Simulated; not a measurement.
# HfN/AlN/NbN: conductance against the thickness of the layer, part 2 of 7

Aim: the conductance of HfN/AlN/NbN junctions as the barrier thickens. The lower electrode is HfN rock salt(111), the upper one NbN rock salt(111); the barrier is AlN wurtzite(0001) (whole bilayers). In the first transport cell, after relaxation, the nearest pair of electrode and barrier is N–Al at 2.53 Å, at a slant, at the lower face and Nb–N at 2.09 Å, along the normal, at the upper one. All share a net of side 3.13 Å, which strains the lower electrode by -2.3 %, the upper one by +0.1 % and the barrier by +0.0 %, against typed lattice constants near PBE's. The first steps treat the bulk electrodes alone.

PBE DFT, plane waves, PAW files (the session's first sound run).

So far: The starting structure; The strained electrode, electrode HfN rock salt(111).

### Step 3. The strained electrode, electrode NbN rock salt(111)

System of this step: NbN. It takes space group Fm-3m (No. 225, cubic). Conventional cell: a = 4.423 Å, b = 4.423 Å, c = 4.423 Å, α = 90.00°, β = 90.00°, γ = 90.00°. Nb has 6 N at 2.21 Å nearest. Nearest to N lie 6 Nb at 2.21 Å. Farther neighbours and most contacts between anions are not listed. That group holds within 0.01 Å; judged at 0.001 Å it is R-3m (No. 166).

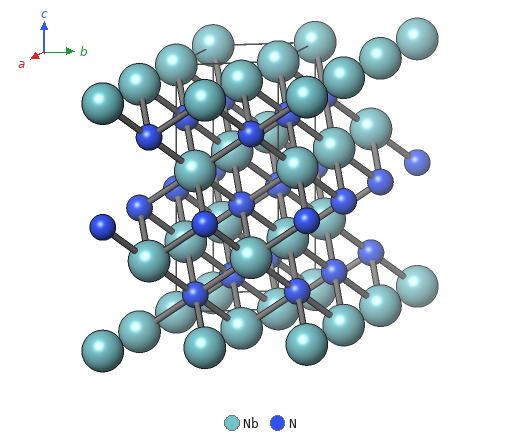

The cell of this step (niobium teal, nitrogen blue). Bonds to atoms that aren't drawn are left out. 3×2×1 cells are drawn. Some periodic images of atoms are drawn too.

The electrode is held to the junction's net and relaxed along the normal; its spacing is used for the ideal lead layers.

Input file input.yaml:

```yaml
crystal:
  lattice:
    - [3.13, 0.0, 0.0]
    - [-1.565, 2.7106595138, 0.0]
    - [0.0, 0.0, 7.6477977416]
  atoms:
    - { symbol: Nb, position: [0.0, 0.0, 0.0] }
    - { symbol: "N", position: [0.3333333333, 0.6666666667, 0.1666666667] }
    - { symbol: Nb, position: [0.6666666667, 0.3333333333, 0.3333333333] }
    - { symbol: "N", position: [0.0, 0.0, 0.5] }
    - { symbol: Nb, position: [0.3333333333, 0.6666666667, 0.6666666667] }
    - { symbol: "N", position: [0.6666666667, 0.3333333333, 0.8333333333] }
kpoints:
  mp_grid: { grid: [12, 12, 4] }
scf:
  occupations: { method: fermi_dirac, width: 0.1 }
  max_iter: 150
hamiltonian:
  xc: pbe
relax:
  f_tol: 0.01
  max_steps: 40
  cell: { fix: [a, b, angles] }
```

Launch:

```console
dft run input.yaml --threads 4 --pin off --max-ram 12288MiB --backend cpu --events-out ev --progress --plain --runs-dir out
```

Numbers of over 12 decimals in the logs are rounded to 6 here.

Output:

```text
[...]
Crystal: 6 atoms, lattice volume = 64.887 Å³
Basis set: ecut = 420 eV, 1249 PW (Γ), exchange–correlation on 48×48×108 points (8 copies of the dense FFT grid, shifted against one another)
Bands: 33, of which v1, the nominal top of the filled ones, is band 27 counted from 1 (26 counted from 0)
Symmetry: 36 space group operations
[...]
k-points: 69 of 576
[...]
SCF iter   1: F=—  HF=-14814.680452 eV  |F-HF|=—  |Δ(HF+E_count)|=         —  Δρ=1.97e-3  dr2=9.67e-4  ethr=1.77e-3  ⟨swp⟩=5.2  Hψ=19966  notcnv=0  defer=13
automatic band count: the SCF goes on with 39 bands, as 33 were too few: the levels above may hold too much charge
[...]
SCF iter   2: F=—  HF=-14814.680029 eV  |F-HF|=—  |Δ(HF+E_count)|=   4.23e-4  Δρ=1.25e-3  dr2=5.12e-4  ethr=1.79e-6  ⟨swp⟩=2.0  Hψ=4656  notcnv=0  defer=12
[...]
SCF iter   6: F=-14814.680310 eV  HF=-14814.680310 eV  |F-HF|=6.58e-10  |Δ(HF+E_count)|=   2.88e-8  Δρ=2.23e-6  dr2=1.64e-9  ethr=1.85e-10  ⟨swp⟩=4.0  Hψ=7263  notcnv=0
SCF 1 converged in 6 iterations: F = -14814.680310 eV  dr2 = 1.64e-9
[...]
relax step   1: F+E_penalty+E_count = -14814.68030978 eV  Δ(F+E_penalty+E_count) = +0.000e0 eV  max|allowed force component| = 8.602e-27 eV/Å  Δτ_max = 0.0000 Å  P = -0.164 GPa  Ω = 64.887 Å³  fix = [a, b, alpha, beta, gamma]  reactions: a -0.145, b -0.145 GPa  (6 SCF iters, dr2 threshold 1.00e-7 eV, accepted)
Crystal: 6 atoms, lattice volume = 64.843 Å³
Bands: 39, of which v1, the nominal top of the filled ones, is band 27 counted from 1 (26 counted from 0)
[...]
SCF iter   6: F=-14814.680440 eV  HF=-14814.680440 eV  |F-HF|=7.28e-12  |Δ(HF+E_count)|=  7.28e-12  Δρ=8.95e-8  dr2=3.58e-12  ethr=1.00e-12  ⟨swp⟩=1.0  Hψ=5659  notcnv=0
SCF 2 converged in 6 iterations: F = -14814.680440 eV  dr2 = 3.58e-12
relax step   2: F+E_penalty+E_count = -14814.68043996 eV  Δ(F+E_penalty+E_count) = -1.302e-4 eV  max|allowed force component| = 6.864e-27 eV/Å  Δτ_max = 0.0000 Å  P = +0.042 GPa  Ω = 64.843 Å³  energy of the carried Pulay correction = +1.144e-4 eV  fix = [a, b, alpha, beta, gamma]  reactions: a +0.020, b +0.020 GPa  (6 SCF iters, dr2 threshold 1.03e-7 eV, accepted)
Crystal: 6 atoms, lattice volume = 64.856 Å³
[...]
SCF iter   6: F=-14814.680409 eV  HF=-14814.680409 eV  |F-HF|=1.82e-12  |Δ(HF+E_count)|=  1.82e-12  Δρ=2.40e-8  dr2=3.29e-13  ethr=1.00e-12  ⟨swp⟩=1.0  Hψ=5659  notcnv=0
SCF 3 converged in 6 iterations: F = -14814.680409 eV  dr2 = 3.29e-13
relax step   3: F+E_penalty+E_count = -14814.68040922 eV  Δ(F+E_penalty+E_count) = +3.074e-5 eV  max|allowed force component| = 8.793e-27 eV/Å  Δτ_max = 0.0000 Å  P = -0.020 GPa  Ω = 64.856 Å³  energy of the carried Pulay correction = +8.020e-5 eV  fix = [a, b, alpha, beta, gamma]  reactions: a -0.029, b -0.029 GPa  (6 SCF iters, dr2 threshold 1.87e-8 eV, accepted)
[...]
SCF iter   1: F=—  HF=-14814.680298 eV  |F-HF|=—  |Δ(HF+E_count)|=         —  Δρ=3.13e-6  dr2=1.48e-9  ethr=1.11e-7  ⟨swp⟩=2.7  Hψ=16514  notcnv=0
eigensolver tolerance schedule: the retry pair's looser diagonalisation over-reported the residual by 40494.50 of it (diagonalisation noise at an unbounded share of the residual, at the tolerance the schedule requests for it); recorded, not acted on — ethr = c·dr2/N_el stays at c = 1.0e-1
SCF iter   2: F=—  HF=-14814.680336 eV  |F-HF|=—  |Δ(HF+E_count)|=   3.77e-5  Δρ=1.63e-6  dr2=2.15e-10  ethr=2.74e-12  ⟨swp⟩=3.2  Hψ=6241  notcnv=0
[...]
SCF iter   7: F=-14814.680336 eV  HF=-14814.680336 eV  |F-HF|=5.46e-12  |Δ(HF+E_count)|=  5.46e-12  Δρ=1.91e-9  dr2=1.59e-15  ethr=1.00e-12  ⟨swp⟩=1.4  Hψ=5713  notcnv=0
SCF 4 converged in 7 iterations: F = -14814.680336 eV  dr2 = 1.59e-15
relax step   4: F+E_penalty+E_count = -14814.68033554 eV  Δ(F+E_penalty+E_count) = +7.368e-5 eV  max|allowed force component| = 1.029e-27 eV/Å  Δτ_max = 0.0000 Å  P = -0.021 GPa  Ω = 64.856 Å³  fix = [a, b, alpha, beta, gamma]  reactions: a -0.030, b -0.030 GPa  stress off target by 3.31e-3 GPa on what of the cell is left free  SCF on the basis re-selected at this cell (its energy is not comparable with the rows above)  (7 SCF iters)
basis re-selected at this cell: Δ(F+E_penalty+E_count) = +7.368e-5 eV, ΔP = -0.002 GPa vs the last step (what re-selecting the basis moved, of the pressure what is left beyond the Pulay correction that the steps carried, after the strain that the cell walked since its last selection, with what the two solves' SCF thresholds leave and, on support functions, any second-order correction that the steps lacked; it is no m [...]
SCF converged after 7 iterations
Free energy (F): -14814.680336 eV
[...]
Internal energy: -14814.583946 eV  (E = F + TS)
E sigma→0 (E₀):  -14814.632141 eV
Entropy (-TS):   -0.096390 eV (-16.065 meV/atom)
Fermi energy:    20.144103 eV
[...]
--- Stress (GPa, compression-positive) ---
       -0.030466       0.000000      -0.000000
        0.000000      -0.030466      -0.000000
       -0.000000      -0.000000      -0.003309
  P = ⅓ Tr σ = -0.0214 GPa (-0.214 kbar)
--- Relaxed structure (3 steps of the walk, 3 accepted, 1 SCFs on fresh bases) ---
[...]
cell:  # Å, volume = 64.8563 Å³
    - [3.130000, 0, 0]
    - [-1.565000, 2.710660, 0]
    - [0, 0, 7.644216]
  atoms:
    - { symbol: Nb, position: [0, 0, 0] }
    - { symbol: N, position: [0.333333, 0.666667, 0.166667] }
    - { symbol: Nb, position: [0.666667, 0.333333, 0.333333] }
    - { symbol: N, position: [0, 0, 0.5] }
    - { symbol: Nb, position: [0.333333, 0.666667, 0.666667] }
    - { symbol: N, position: [0.666667, 0.333333, 0.833333] }
```

Wall time 7.4 s (4 threads of Arm Neoverse V1, shared host); peak memory 0.47 GiB.

Relaxation path:

```csv
step,energy less that of the first step (eV),largest force component (eV/Å),pressure (GPa),volume (Å³)
1,0.0000,0.0000,-0.16,64.89
2,-0.0001,0.0000,0.04,64.84
3,-0.0001,0.0000,-0.02,64.86
4*,0.0000,0.0000,-0.02,64.86
```

Relaxation steps marked * repeat the geometry before them on a plane-wave basis chosen anew for their cell, so energy and pressure can jump there.

The run keeps the 36 symmetry operations that it works with, so distortions that break them were not tested.

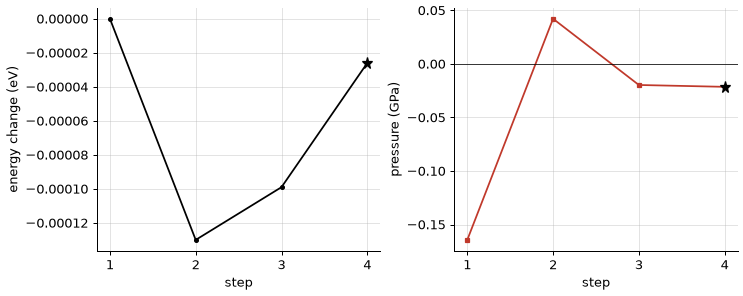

Energy and pressure along the relaxation. Stars mark steps on a basis chosen anew.

```csv
cell as run,before,after,change
a (Å),3.130,3.130,-0.0 %
b (Å),3.130,3.130,-0.0 %
c (Å),7.648,7.644,-0.0 %
volume (Å³/atom),10.81,10.81,-0.0 %
```

Final coordinates:

```xyz
6
Lattice="3.1300 0.0000 0.0000 -1.5650 2.7107 0.0000 0.0000 0.0000 7.6442" Properties=species:S:1:pos:R:3 pbc="T T T"
Nb    0.0000    0.0000    0.0000
N     0.0000    1.8071    1.2740
Nb    1.5650    0.9036    2.5481
N     0.0000    0.0000    3.8221
Nb    0.0000    1.8071    5.0961
N     1.5650    0.9036    6.3702
```

This step gave:

```
free energy  : -14814.6803 eV
Fermi energy : 20.14 eV
pressure     : -0.02141 GPa
```

The cell shrank by 0.0 % in volume.

(Part 2 of 7 ends here.)

[Logs are printed without paths, hosts, clocks, repeated set-up lines and the standing remarks that a program may print on its own settings, such as how far it seeks lower states.]

[Hosts, paths, dates, database ids (printed as entryN), source tags and the programs' standing remarks are cut or masked in the printed files.]
